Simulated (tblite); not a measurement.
**C$_{5}$H$_{9}$Se: frequency calculation**

- system: C$_{5}$H$_{9}$Se, multiplicity 2
- method: GFN2-xTB harmonic vibrations, gas phase (tblite 0.8.0)

It belongs to a series of runs on one base structure; here: H added to sp2 C.

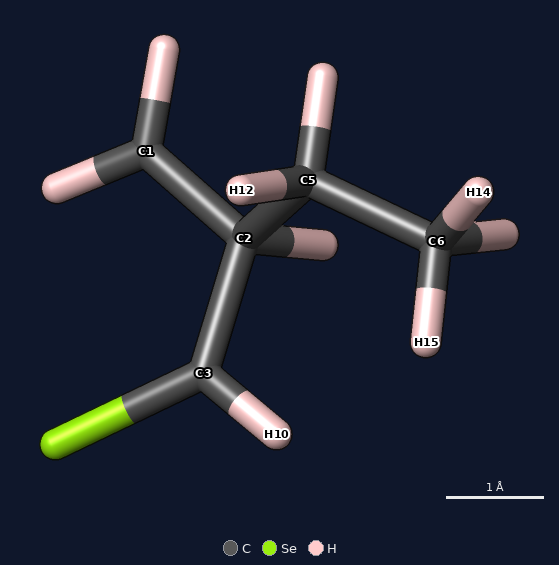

Fig. 1: The input geometry (stick view, seen at a tilt; atoms are numbered from 1 in the order of the input).

## Input file
```
{"job": {"kind": "ir", "xc": "GFN2-xTB", "basis": "xTB"}, "charge": 0, "multiplicity": 2}
C     -1.460033     1.364508    -0.511355
C     -0.608328     0.175077    -0.556201
C     -1.228864    -1.091487    -0.079728
Se    -2.895674    -1.350644     0.419655
C      0.759921     0.430328     0.133488
C      1.842976    -0.568583    -0.251059
H     -1.040086     2.333049    -0.699170
H     -2.510921     1.283487    -0.315013
H     -0.365584    -0.025183    -1.619497
H     -0.563980    -1.948572    -0.083121
H      1.089513     1.432842    -0.144607
H      0.606347     0.417817     1.213957
H      1.988262    -0.585099    -1.329673
H      2.784233    -0.285427     0.214759
H      1.597804    -1.574123     0.079997
```

The first line tells a small driver script what to run in tblite; the rest is the geometry in Å.

Launch command:
```bash
OMP_NUM_THREADS=1 python <driver script> task.json out
```

## Output
```
mode    cm-1     km/mol
  1     -43.8      2.51
  2      52.9      1.70
  3      68.1      0.29
  4     193.2      0.12
  5     230.1      0.13
  6     235.2      0.25
  7     375.7      6.14
  8     394.9      0.17
  9     477.7     31.28
 10     548.4     19.32
 11     680.9      9.45
 12     754.7      6.80
 13     826.1      7.31
 14     872.7     13.57
 15     933.4     42.79
 16    1004.4     21.08
 17    1042.9     14.99
 18    1072.7     11.22
 19    1099.4     10.89
 20    1129.0     22.59
 21    1173.4      4.12
 22    1233.6     10.26
 23    1274.6    112.59
 24    1277.4      5.36
 25    1334.3      6.56
 26    1382.4     14.85
 27    1418.7      6.46
 28    1482.0      0.72
 29    1497.5      1.69
 30    1506.8      5.37
 31    2736.1     21.70
 32    2981.2     21.06
 33    2993.9     18.82
 34    2995.7     13.41
 35    3027.9     40.53
 36    3037.7     36.86
 37    3049.2     24.15
 38    3132.6      8.58
 39    3181.0     27.78
```

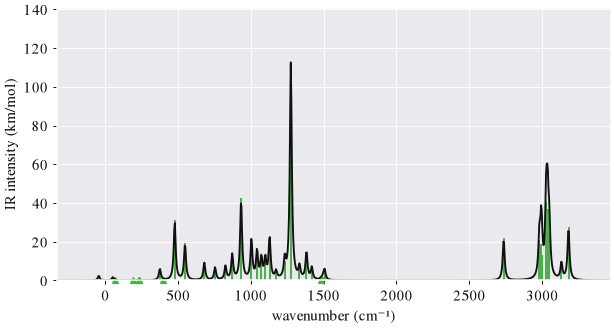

Fig. 2: Harmonic infrared spectrum, unscaled: sticks (degenerate modes added up, dark ones marked on the axis) with a Lorentzian envelope of 16 cm⁻¹ full width, scaled to the tallest stick; imaginary modes are drawn at negative wavenumbers. 39 modes from 44i to 3181 cm⁻¹, 1 imaginary beyond 8i (44i cm⁻¹): not a clean minimum; so soft a mode can be a shallow saddle, an incomplete relaxation or noise of the force constants. The strongest line is at 1275 cm⁻¹ (113 km/mol).

## Results in brief

```csv
quantity,value
outcome,converged
total energy,−499.3760 eV
zero-point energy,75.3500 kcal/mol
hardware,"1 CPU thread, shared host"
peak memory,0.17 GiB
```

Run time: the GFN2-xTB harmonic vibrations run behind this (15 atoms in its input) took 0.4 s (wall time) on one thread of Arm Neoverse V1. The machine was shared with other jobs.
